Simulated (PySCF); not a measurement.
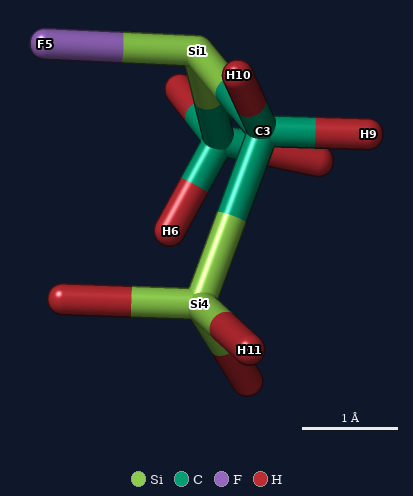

Figure 1. The starting structure (stick view, seen at an oblique angle; atoms are numbered from 1 in the order of the input).

**Geometry relaxation, with input and output: C₂H₈FSi₂**

- system: C₂H₈FSi₂, multiplicity 2
- method: PBE0-D3(BJ)/def2-SVP geometry optimisation, gas phase (PySCF 2.14.0)

**What the program printed**
```
step   0  E = -759.12473378  max force = 0.040978
step   1  E = -759.13059080  max force = 0.007493
step   2  E = -759.13127657  max force = 0.001710
step   3  E = -759.13139485  max force = 0.000930
step   4  E = -759.13141681  max force = 0.000645
step   5  E = -759.13142949  max force = 0.000345
optimisation converged
```

**Trajectory as extended XYZ (Å, eV, eV/Å), 6 frames, from step=0 to step=5**
```
13
Properties=species:S:1:pos:R:3:forces:R:3 step=0 energy=-20656.83617
Si   -1.3389   -0.5997    0.0432   -0.4080   0.7918  -0.4183
C    -1.2159    0.1031   -1.7273    0.5697   0.0999   1.2484
C    -0.2202    0.1947    1.3199    1.0246  -0.1029  -0.1715
Si    1.6739    0.1922    0.8175   -2.1072   0.3085   0.4923
F    -0.8552   -2.1365   -0.0986    0.2488  -0.7859   0.0223
H    -0.2028   -0.0493   -2.0973    0.4982  -0.1171  -0.1373
H    -1.4076    1.1701   -1.7599   -0.1834   0.5645   0.0585
H    -1.8809   -0.3838   -2.4094   -0.7717  -0.5653  -0.5716
H    -0.5130    1.2261    1.5531   -0.1145   0.2226  -0.1457
H    -0.3093   -0.3499    2.2769   -0.0200  -0.1270  -0.1013
H     2.4258    0.7260    1.9372    0.5998   0.2702   0.5818
H     1.8095    1.0503   -0.3499    0.2228   0.4266  -0.6199
H     2.0449   -1.1606    0.5020    0.4409  -0.9859  -0.2378
13
Properties=species:S:1:pos:R:3:forces:R:3 step=1 energy=-20656.99555
Si   -1.3825   -0.6181    0.2439    0.2940   0.1074  -0.0864
C    -1.4239    0.1803   -1.4553   -0.0862  -0.2066  -0.1932
C    -0.0202    0.1833    1.2662   -0.3853  -0.0827   0.2080
Si    1.7111    0.1306    0.5437    0.2373   0.0828   0.1130
F    -0.9616   -2.1982    0.0623   -0.0834   0.1834  -0.0301
H    -0.4324    0.0631   -1.9273   -0.0142   0.0033   0.0032
H    -1.6528    1.2562   -1.4109   -0.0177  -0.0228   0.1070
H    -2.1633   -0.3029   -2.1138    0.0100   0.0419   0.0214
H    -0.2938    1.2344    1.4747    0.0086  -0.0529  -0.0611
H     0.0001   -0.3273    2.2454    0.0907   0.0253   0.0078
H     2.6687    0.6534    1.5685    0.0468   0.0099  -0.0414
H     1.8333    0.9819   -0.6786   -0.0734   0.0106  -0.0170
H     2.1183   -1.2562    0.1905   -0.0272  -0.0997  -0.0311
13
Properties=species:S:1:pos:R:3:forces:R:3 step=2 energy=-20657.01421
Si   -1.3588   -0.6049    0.2263    0.0619   0.0446   0.0052
C    -1.4417    0.1731   -1.4797    0.0426  -0.0879  -0.0565
C    -0.0159    0.1853    1.2804   -0.0821  -0.0597   0.0589
Si    1.7317    0.1307    0.5717    0.0613   0.0218   0.0381
F    -0.9509   -2.1836    0.0407   -0.0101   0.0526  -0.0252
H    -0.4616    0.0633   -1.9760   -0.0109   0.0207  -0.0152
H    -1.6776    1.2461   -1.4165   -0.0031   0.0095   0.0371
H    -2.1972   -0.3102   -2.1177   -0.0063   0.0018   0.0443
H    -0.2908    1.2357    1.4801    0.0002   0.0058  -0.0302
H     0.0038   -0.3233    2.2605   -0.0050   0.0013  -0.0180
H     2.7062    0.6556    1.5797    0.0038   0.0001  -0.0234
H     1.8319    0.9780   -0.6563   -0.0292  -0.0019  -0.0128
H     2.1220   -1.2656    0.2162   -0.0231  -0.0088  -0.0024
13
Properties=species:S:1:pos:R:3:forces:R:3 step=3 energy=-20657.01742
Si   -1.3465   -0.6016    0.2220   -0.0120  -0.0063  -0.0044
C    -1.4344    0.1708   -1.4837    0.0438   0.0074  -0.0067
C    -0.0182    0.1850    1.2896    0.0278   0.0042   0.0478
Si    1.7305    0.1305    0.5783   -0.0044  -0.0089  -0.0153
F    -0.9345   -2.1762    0.0273    0.0082  -0.0218  -0.0069
H    -0.4599    0.0697   -1.9922   -0.0153   0.0086  -0.0066
H    -1.6761    1.2421   -1.4081   -0.0017   0.0075  -0.0064
H    -2.1980   -0.3139   -2.1092   -0.0151  -0.0050   0.0131
H    -0.2947    1.2364    1.4807   -0.0023   0.0080  -0.0065
H    -0.0018   -0.3219    2.2699   -0.0221  -0.0024  -0.0050
H     2.7195    0.6621    1.5671   -0.0035   0.0038  -0.0050
H     1.8074    0.9684   -0.6586   -0.0023  -0.0053  -0.0020
H     2.1079   -1.2709    0.2263   -0.0011   0.0103   0.0038
13
Properties=species:S:1:pos:R:3:forces:R:3 step=4 energy=-20657.01802
Si   -1.3402   -0.6042    0.2198   -0.0226  -0.0117  -0.0114
C    -1.4308    0.1722   -1.4844    0.0195   0.0213   0.0164
C    -0.0188    0.1840    1.2946    0.0332   0.0144   0.0255
Si    1.7291    0.1297    0.5801   -0.0161  -0.0109  -0.0140
F    -0.9240   -2.1774    0.0201    0.0107  -0.0146  -0.0034
H    -0.4603    0.0757   -2.0004   -0.0055  -0.0013  -0.0056
H    -1.6757    1.2428   -1.4046   -0.0003   0.0001  -0.0078
H    -2.1991   -0.3130   -2.1038   -0.0090  -0.0034   0.0009
H    -0.2974    1.2359    1.4804   -0.0016   0.0007  -0.0024
H    -0.0065   -0.3211    2.2756   -0.0143  -0.0028  -0.0028
H     2.7217    0.6699    1.5600   -0.0008   0.0059   0.0009
H     1.7969    0.9591   -0.6630    0.0014  -0.0031  -0.0002
H     2.1062   -1.2731    0.2348    0.0053   0.0054   0.0039
13
Properties=species:S:1:pos:R:3:forces:R:3 step=5 energy=-20657.01837
Si   -1.3341   -0.6099    0.2168   -0.0109  -0.0102  -0.0059
C    -1.4289    0.1755   -1.4835   -0.0107   0.0165   0.0178
C    -0.0192    0.1819    1.2984    0.0123   0.0081  -0.0041
Si    1.7277    0.1278    0.5819   -0.0107  -0.0067  -0.0017
F    -0.9086   -2.1799    0.0089    0.0081   0.0012  -0.0033
H    -0.4627    0.0841   -2.0076    0.0024  -0.0081  -0.0010
H    -1.6772    1.2451   -1.3986    0.0016  -0.0031  -0.0027
H    -2.2016   -0.3094   -2.0981    0.0006   0.0017  -0.0068
H    -0.3013    1.2342    1.4775    0.0013  -0.0020   0.0016
H    -0.0121   -0.3201    2.2808   -0.0018  -0.0025   0.0003
H     2.7206    0.6831    1.5531    0.0002   0.0057   0.0018
H     1.7881    0.9443   -0.6699    0.0014  -0.0007  -0.0003
H     2.1106   -1.2762    0.2497    0.0063   0.0001   0.0044
```

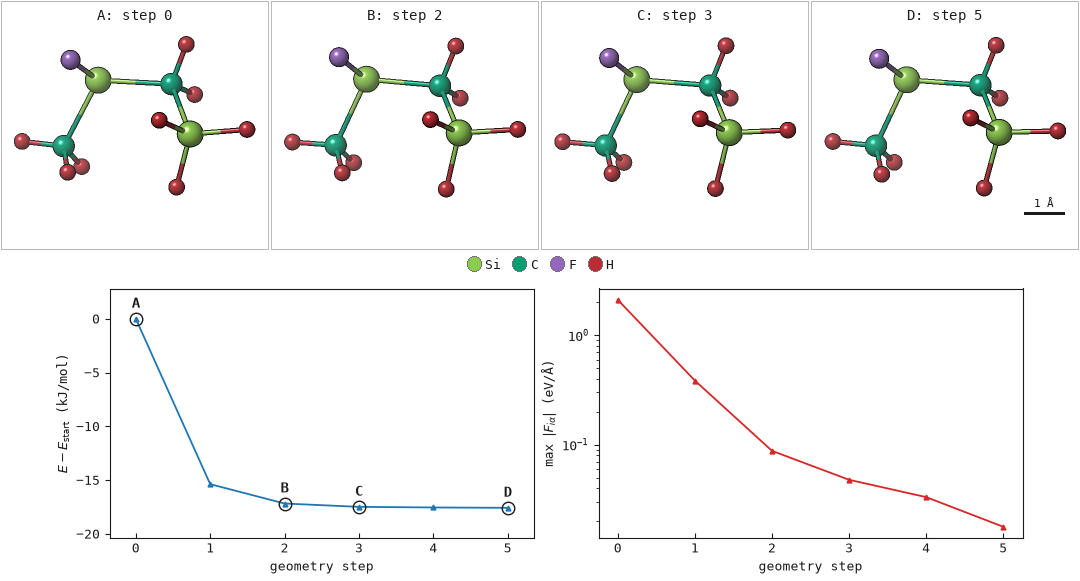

Figure 2. Frames of the relaxation (ball-and-stick view, seen at a tilt) above the curves, on which the letters mark them (steps are counted from 0).

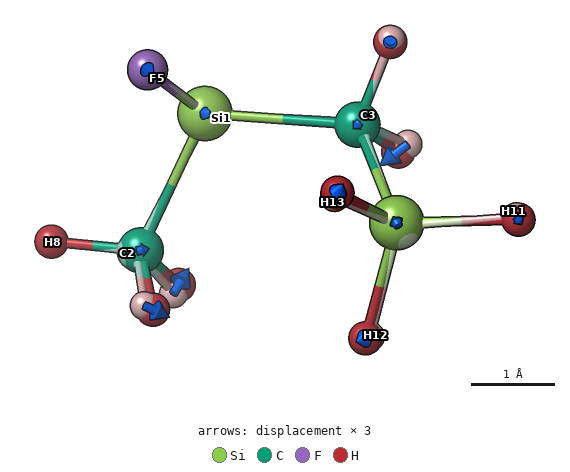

Figure 3. Start (faint) and end (solid) with the displacements as blue arrows, magnified 3 times (ball-and-stick view, seen at a tilt). The two geometries are laid on each other by the best rigid fit. The atom that moves furthest after the best rigid fit is H9 (0.15 Å). Largest moves by element: H 0.15 Å, F 0.07 Å, C 0.06 Å, Si 0.06 Å. Distances before and after: C3–Si4 1.960 → 1.889 Å, Si4–H13 1.438 → 1.493 Å, Si4–H11 1.451 → 1.496 Å, Si4–H12 1.455 → 1.496 Å. Among the angles that change: Si1–C3–H9 112.6° → 108.4°, H11–Si4–H13 112.5° → 108.9°, C2–Si1–C3 115.9° → 112.4°. After 5 geometry steps the energy has fallen by 17.6 kJ/mol. The largest force component goes from 2.1 to 0.018 eV/Å. (Atoms are counted from 1 in the order of the input.)

This output came from the following input.

**The input**
```
{"job": {"xc": "PBE0", "basis": "def2-SVP", "d3": "d3bj", "grid": 2, "kind": "geom", "shake": 0.01}, "charge": 0, "multiplicity": 2}
Si    -1.338921    -0.599720     0.043191
C     -1.215941     0.103062    -1.727288
C     -0.220174     0.194684     1.319884
Si     1.673890     0.192161     0.817520
F     -0.855246    -2.136516    -0.098573
H     -0.202835    -0.049324    -2.097280
H     -1.407572     1.170086    -1.759925
H     -1.880921    -0.383759    -2.409434
H     -0.512948     1.226110     1.553128
H     -0.309301    -0.349901     2.276919
H      2.425811     0.726044     1.937178
H      1.809453     1.050301    -0.349892
H      2.044914    -1.160600     0.501977
```

The first line tells a small driver script what to run in PySCF; the rest is the geometry in Å.

Run as:
```bash
OMP_NUM_THREADS=1 python <driver script> task.json out
```

**Results in brief**

| quantity | value |
| --- | --- |
| outcome | converged |
| total energy | −759.131429 hartree |
| ⟨S²⟩ | 0.751 |
| dipole moment | 1.90 D |
| point group | C1 |
| hardware | 1 CPU thread, shared host |
| wall time | 66 s |
| peak memory | 0.65 GiB |

Hardware: one thread of Arm Neoverse V1. The machine was shared with other jobs.
